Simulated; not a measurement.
# CoRu: single-point calculation

System: CoRu (Fm-3m, 2 atoms in the cell).
Method: DFT, PBE, plane waves, PAW, spin-polarised.

The structure was made by a generator, so it may or may not be a known phase. Figures and captions count atoms from 1; the log counts them from 0 in places.

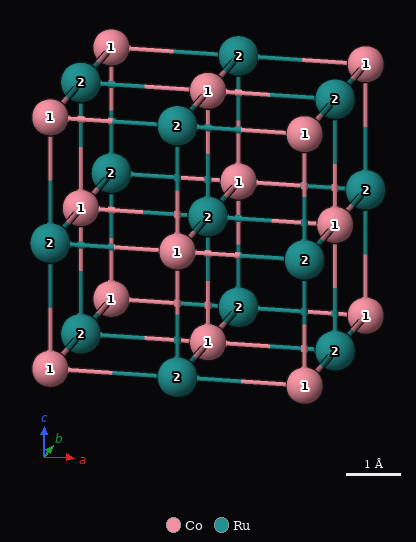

The structure as given in the input (ball-and-stick view of the cell 4 times as large as that of the calculation, set on its symmetry axes, seen slightly off an axis; atoms are numbered from 1 in the order of the input).

The input:
```yaml
crystal:
  lattice:
    - [0.0, 2.4326067032, 2.4326067032]
    - [2.4326067032, 0.0, 2.4326067032]
    - [2.4326067032, 2.4326067032, 0.0]
  atoms:
    - { symbol: Co, position: [0.0, 0.0, 0.0], spin: -1.8 }
    - { symbol: Ru, position: [0.5, 0.5, 0.5], spin: -1.24 }
basis:
  ecutwfc: 420
kpoints:
  mp_grid: { grid: [16, 16, 16] }
hamiltonian:
  xc: pbe
scf:
  occupations: { method: gaussian, width: 0.1 }
output:
  forces: true
  eigenvalues: true
  stress: true
magnetization:
  spin_polarized: true
```

Machine: 1 thread of Intel Xeon @ 2.50GHz (Skylake/Cascade Lake), 189 GiB of memory available, shared host.

Run as:
```bash
dft run input.yaml --threads 1 --pin off --max-ram 2560MiB --backend cpu --events-out ev --progress --plain --runs-dir out
```

Log:
```
Engine: dft, x86_64-unknown-linux-gnu
Pseudopotentials: kind: paw
Pseudopotential: Co, paw, valence charge 17, recommended cutoff 420 eV (normal), Co.paw
Pseudopotential: Ru, paw, valence charge 16, recommended cutoff 420 eV (normal), Ru.paw
Functional definition: PBE
  parameter kappa = 0.804
  parameter beta = 0.06672455060314922
  exchange = pbe_x(kappa = kappa, mu = beta*pi^2/3)
  correlation = pbe_c(beta = beta)
Crystal: 2 atoms, lattice volume = 28.790 Å³
Basis set: ecut = 420 eV, 537 PW (Γ), exchange–correlation on 48×48×48 points (8 copies of the dense FFT grid, shifted against one another)
Bands: 23, of which v1, the nominal top of the filled ones, is band 17 counted from 1 (16 counted from 0)
Symmetry: 48 space group operations
Space group: Fm-3m (ITA 225), of the structure as read, at distance tolerance 3.1e-5 Å
Magnetic group: BNS 225.116 (UNI 1618), of the structure as read, at distance tolerance 3.1e-5 Å
k-points: 145 of 4096
Non-local potential: Co, projectors of the file, l = 0: 3, l = 1: 2, l = 2: 3, l = 3: 1
Non-local potential: Ru, projectors of the file, l = 0: 3, l = 1: 2, l = 2: 2, l = 3: 1
PAW form: soft (Blöchl's): semilocal exchange-correlation on the pseudo side does not see the compensation charge
PAW one-centre angular grid: Co, 590 points (default); XC on 64 Gauss nodes
PAW one-centre angular grid: Ru, 590 points (default); XC on 64 Gauss nodes
Initial density: superposition of atomic densities (chi_scale 0.1, normalization cell)
Starting moments: Σ|m| = 3.04 μB on 2 of 2 sites
Initial wavefunctions: pseudopotential atomic-orbital guess
Functional: x = pbe(κ = 0.804, μ = 0.2195149727645171), c = pbe(β = 0.06672455060314922)
SCF iter   1: F=—  HF=-11002.712029 eV  |F-HF|=—  |Δ(HF+E_count)|=         —  Δρ=4.94e-2 (↑4.47e-2 ↓4.94e-2)  dr2=2.68e0  dr2_m=9.84e-2  M=-2.522 μB ∫|m|=2.523 μB  β_m=0.30  ethr=3.10e-3  ⟨swp⟩=5.0  Hψ=25675  notcnv=0
Mixer restart at iter 1: flushing history
preconditioner: auto → Kerker (q_TF=auto, 2.791 Å⁻¹)  [metal: Δε(μ)=0.004 eV  Ē_g=8.239 eV  σ=0.100 eV  W_gap=0.03  n_scr=14 (ndim 8)  ℏωp=28.5 eV  f_vac=0.000  D(μ)=3.57/eV (n_scr^D=58)]
spin=Collinear: Kerker preconditioning applied to the charge; magnetization (m = ρ↑ − ρ↓) channel mixes plain (no charge-response kernel on spin).
SCF iter   2: F=—  HF=-11002.376529 eV  |F-HF|=—  |Δ(HF+E_count)|=   3.36e-1  Δρ=3.60e-2 (↑3.60e-2 ↓2.90e-2)  dr2=1.32e0  dr2_m=7.04e-2  M=-2.737 μB ∫|m|=2.742 μB  β_m=0.57  ethr=3.10e-3  ⟨swp⟩=2.0  Hψ=10393  notcnv=0  defer=374
SCF iter   3: F=—  HF=-11002.817364 eV  |F-HF|=—  |Δ(HF+E_count)|=   4.41e-1  Δρ=1.53e-2 (↑1.50e-2 ↓1.53e-2)  dr2=6.09e-2  dr2_m=1.95e-2  M=-2.937 μB ∫|m|=2.964 μB  β_m=0.56  ethr=3.10e-3  ⟨swp⟩=2.4  Hψ=10877  notcnv=0  defer=377
SCF iter   4: F=—  HF=-11002.803103 eV  |F-HF|=—  |Δ(HF+E_count)|=   1.43e-2  Δρ=1.17e-2 (↑1.17e-2 ↓9.21e-3)  dr2=8.45e-2  dr2_m=1.04e-2  M=-2.943 μB ∫|m|=2.977 μB  β_m=0.60  ethr=1.85e-4  ⟨swp⟩=2.0  Hψ=14703  notcnv=0  defer=411
SCF iter   5: F=—  HF=-11002.812711 eV  |F-HF|=—  |Δ(HF+E_count)|=   9.61e-3  Δρ=3.81e-3 (↑3.81e-3 ↓3.38e-3)  dr2=4.24e-3  dr2_m=1.09e-3  M=-2.953 μB ∫|m|=2.996 μB  β_m=0.62  ethr=1.85e-4  ⟨swp⟩=2.0  Hψ=10295  notcnv=0  defer=411
SCF iter   6: F=—  HF=-11002.815793 eV  |F-HF|=—  |Δ(HF+E_count)|=   3.08e-3  Δρ=4.44e-3 (↑4.44e-3 ↓1.12e-3)  dr2=4.05e-3  dr2_m=1.07e-3  M=-2.961 μB ∫|m|=3.008 μB  β_m=0.81  ethr=1.29e-5  ⟨swp⟩=2.1  Hψ=11548  notcnv=0  defer=410
SCF iter   7: F=—  HF=-11002.816934 eV  |F-HF|=—  |Δ(HF+E_count)|=   1.14e-3  Δρ=1.20e-3 (↑4.79e-4 ↓1.20e-3)  dr2=1.78e-4  dr2_m=1.37e-4  M=-2.963 μB ∫|m|=3.011 μB  β_m=0.82  ethr=1.23e-5  ⟨swp⟩=2.0  Hψ=12142  notcnv=0  defer=411
SCF iter   8: F=—  HF=-11002.817163 eV  |F-HF|=—  |Δ(HF+E_count)|=   2.28e-4  Δρ=5.89e-4 (↑2.39e-4 ↓5.89e-4)  dr2=9.70e-5  dr2_m=2.13e-5  M=-2.961 μB ∫|m|=3.010 μB  β_m=0.91  ethr=5.39e-7  ⟨swp⟩=2.3  Hψ=10148  notcnv=0  defer=410
SCF iter   9: F=—  HF=-11002.817167 eV  |F-HF|=—  |Δ(HF+E_count)|=   4.54e-6  Δρ=1.13e-4 (↑4.57e-5 ↓1.13e-4)  dr2=2.19e-6  dr2_m=1.29e-6  M=-2.962 μB ∫|m|=3.011 μB  β_m=0.95  ethr=2.94e-7  ⟨swp⟩=2.2  Hψ=8447  notcnv=0  defer=410
SCF iter  10: F=—  HF=-11002.817167 eV  |F-HF|=—  |Δ(HF+E_count)|=   1.84e-7  Δρ=3.30e-5 (↑3.30e-5 ↓1.99e-5)  dr2=4.12e-7  dr2_m=3.00e-8  M=-2.962 μB ∫|m|=3.011 μB  β_m=0.98  ethr=6.64e-9  ⟨swp⟩=2.1  Hψ=10892  notcnv=0  defer=410
SCF iter  11: F=—  HF=-11002.817167 eV  |F-HF|=—  |Δ(HF+E_count)|=   5.58e-8  Δρ=5.11e-6 (↑4.67e-6 ↓5.11e-6)  dr2=1.49e-8  dr2_m=7.82e-10  M=-2.962 μB ∫|m|=3.011 μB  β_m=0.99  ethr=1.25e-9  ⟨swp⟩=2.1  Hψ=8828  notcnv=0  defer=410
SCF iter  12: F=-11002.817167 eV  HF=-11002.817167 eV  |F-HF|=3.73e-9  |Δ(HF+E_count)|=   1.15e-9  Δρ=3.42e-6 (↑3.42e-6 ↓4.74e-7)  dr2=4.25e-9  dr2_m=6.57e-10  M=-2.962 μB ∫|m|=3.011 μB  ethr=4.53e-11  ⟨swp⟩=5.6  Hψ=24871  notcnv=0
SCF 1 converged in 12 iterations: F = -11002.817167 eV  dr2 = 4.25e-9
  greatest PAW one-centre occupation: 1.001 electrons in one spin orbital (limit 2), on the Co atom at site 0 (counted from 0), in its partial waves of l = 1
```

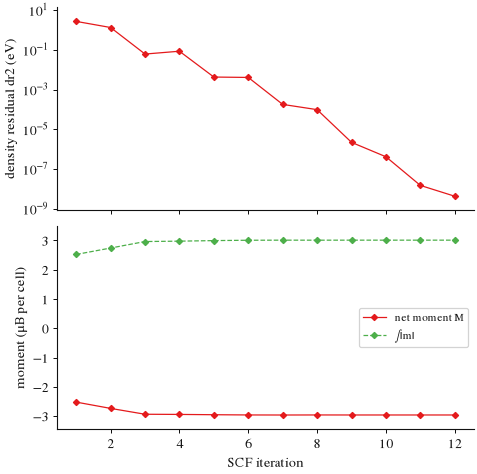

Convergence of the self-consistent field: density residual dr2 and magnetic moment against the SCF iteration. The residual falls almost steadily, with no more than small rises. The net moment goes from −2.5 to −3.0 μB per cell.

```
SCF converged after 12 iterations
Magnetization: -2.9621 μB (15.0190 up, 17.9810 down)
Absolute magnetization: 3.0114 μB (∫|ρ↑−ρ↓|, with the PAW one-centre terms)
Spin contamination: 0.0230 ħ² per cell (⟨S²⟩ above its minimum at these occupations)
Per-site moments (μB) at R_I (Å): [(-1.6713505468948324, 1.0034502650700001), (-1.1611888427137436, 1.0034502650700001)]
Free energy (F): -11002.817167 eV
Harris-Foulkes:  -11002.817167 eV  (|F-HF|=3.73e-9)
Internal energy: -11002.805748 eV  (E = F + TS)
E sigma→0 (E₀):  -11002.811458 eV
Entropy (-TS):   -0.011419 eV (-5.710 meV/atom)
Fermi energy:    17.489082 eV
--- Per-component energies (eV) ---
  E_band       = -405.217979
  E_kinetic    = 967.963986
  E_local      = -4725.548181  (includes V_loc(G=0)·N_el)
  E_nonlocal   = 803.332579
  E_hartree    = 1853.793031
  E_xc         = -347.405281
  E_vxc        = -441.441963  (∫ρ·V_xc dr)
  E_paw        = -4979.866704  (= ΣΔE_a)
  E_vpaw       = -717.112612  (= ΣTr[D̂ρ^β])
  E_aug_tail   = -0.000115  (compensation charges beyond the density's cutoff)
  E_ewald      = -4575.075062
  E_smearing   = -0.011419  (= −TS)
  E_closure    = -0.000000  (closes the sum)
  Σ components = -11002.817167   (vs F -11002.817167, Δ=0.00e0)
--- Forces (eV/Å), atoms counted from 1 ---
  atom   1  Co    -0.00000000     0.00000000    -0.00000000
  atom   2  Ru     0.00000000    -0.00000000     0.00000000
  max |Σ_I F_I| component: 7.24e-29 eV/Å
--- Stress (GPa, compression-positive) ---
       -0.025327      -0.000000      -0.000000
       -0.000000      -0.025327      -0.000000
       -0.000000      -0.000000      -0.025327
  P = ⅓ Tr σ = -0.0253 GPa (-0.253 kbar)
--- Band table (eV; the first three rows and the last of 290) ---
  k-point 0 ↑: bands = ["-76.5631", "-54.4862", "-39.8921", "-39.8921", "-39.8921", "-24.4398", "-24.4398", "-24.4398", "10.1596", "13.7003", "13.7003", "14.3916", "14.3916", "14.3916", "19.1767", "19.1767", "19.1767", "20.1108", "20.1108", "28.3696", "28.9668", "28.9668", "28.9668"]
  k-point 1 ↑: bands = ["-76.5631", "-54.4860", "-39.8922", "-39.8921", "-39.8921", "-24.4431", "-24.4406", "-24.4406", "10.2489", "13.7380", "13.7380", "14.3830", "14.4394", "14.4394", "19.1254", "19.1432", "19.1432", "19.9967", "19.9967", "28.4061", "28.6497", "29.0940", "29.0940"]
  k-point 2 ↑: bands = ["-76.5631", "-54.4856", "-39.8925", "-39.8922", "-39.8922", "-24.4526", "-24.4428", "-24.4428", "10.5130", "13.8495", "13.8495", "14.3619", "14.5817", "14.5817", "18.9795", "19.0377", "19.0377", "19.6844", "19.6844", "27.4769", "28.8662", "29.4398", "29.4398"]
  k-point 144 ↓: bands = ["-78.5357", "-55.4276", "-41.8236", "-41.8236", "-41.8183", "-25.4883", "-25.4883", "-25.4777", "13.2179", "13.2214", "13.2214", "14.0716", "15.3840", "15.4574", "15.7216", "16.6281", "16.6281", "16.7477", "20.4401", "20.4401", "22.5081", "23.6129", "33.4589"]
```

Results in brief:

- outcome: converged
- space group (tolerance 0.01 Å): Fm-3m (225)
- electrons treated: 33
- free energy: −11002.8172 eV
- Fermi energy: 17.489 eV
- gap on the k-point mesh: none (metallic)
- net moment of the cell: −2.96 μB
- integrated absolute moment: 3.01 μB
- pressure: −0.03 GPa
- largest force (length of the vector): under 0.001 eV/Å
- wall time: 37 s
- peak memory: 0.47 GiB

Remarks:

Settings chosen away from the usual ones: kpoints.mp_grid.grid set to [16, 16, 16] (from [20, 20, 20]). These settings are looser than, or depart from, a standard set-up, so the numbers are not reference values for this system.
